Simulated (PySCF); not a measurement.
## Frequency calculation of PSH

PSH, computed with RKS-based PBE0, P def2-TZVP, S def2-TZVP, H def2-TZVP; non-relativistic Hamiltonian; density fitting (PySCF 2.14.0).

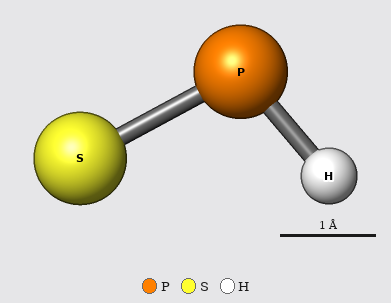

The structure as given in the input (ball-and-stick view, seen on its broad side). Bond lengths as drawn: H–P 1.44 Å and P–S 1.92 Å.

Input file
```python
from pyscf import gto, scf, dft
mol = gto.M(atom='''
P      0.735780     0.000000    -0.610077
S     -0.771008     0.000000     0.581197
H      1.846401     0.000000     0.311857''',
    basis={'P': 'def2-TZVP', 'S': 'def2-TZVP', 'H': 'def2-TZVP'},
    charge=0, spin=0)
mf = dft.RKS(mol, xc='PBE0')
mf.grids.atom_grid = (75, 302)
aux = {'P': 'def2-universal-JKFIT', 'S': 'def2-universal-JKFIT', 'H': 'def2-universal-JKFIT'}
mf = mf.density_fit(auxbasis=aux)
mf.conv_tol = 1e-09
mf.diis_space = 10
mf.max_cycle = 60
mf.verbose = 4
mf.kernel()
```

The script is an equivalent of the set-up of the self-consistent field. The run itself was carried out by a driver, which started from the orbitals of the step before it where there was one and computed the further properties.

Launch command:
```bash
OMP_NUM_THREADS=2 python axn.py task.json out
```

The program's output
```
init E= -739.878633346096
  HOMO = -0.250860649877819  LUMO = -0.132364756342092  gap/eV = 3.22444
cycle= 1 E= -739.878633346095  delta_E= 5.68e-13  |g|= 2.52e-06  |ddm|= 3.24e-06
  HOMO = -0.250860430505558  LUMO = -0.132364912084455  gap/eV = 3.22443
Extra cycle  E= -739.878633346087  delta_E= 8.3e-12  |g|= 5.26e-06  |ddm|= 6.55e-06
converged SCF energy = -739.878633346087
```

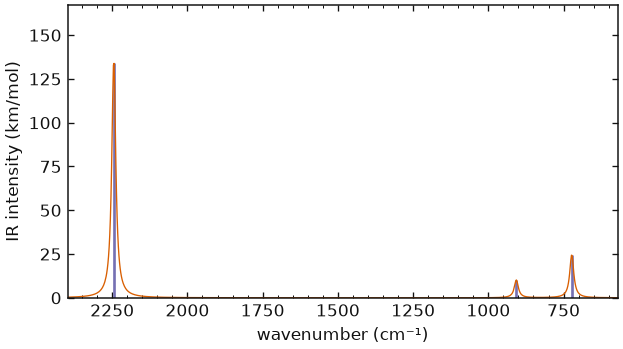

Harmonic infrared spectrum, unscaled: sticks (degenerate modes added up, dark ones marked on the axis) with a Lorentzian envelope of 16 cm⁻¹ full width, scaled to the tallest stick. 3 modes from 723 to 2245 cm⁻¹, none imaginary. The strongest line is at 2245 cm⁻¹ (134 km/mol). All modes, in cm⁻¹ (km/mol): 723 (24), 907 (10.0), 2245 (134).

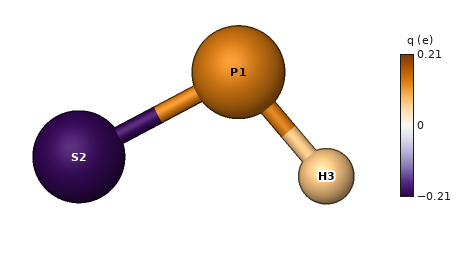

Mulliken charges, as the colour of each atom (ball-and-stick view, seen on its broad side; atoms are numbered from 1 in the order of the input). By element: P +0.13, S −0.20 and H +0.07 e.

Key numbers

- outcome: converged
- total energy: −739.878633 hartree
- HOMO: −6.83 eV
- LUMO: −3.60 eV
- zero-point energy: 0.008827 hartree
- dipole moment: 1.39 D
- wavenumbers, lowest and highest: 723 and 2245 cm⁻¹
- hardware: 2 threads of Arm Neoverse V2, 24 GiB of memory available, shared host
- wall time: 77 s (CPU time 1.9 min)
- peak memory: 0.74 GiB
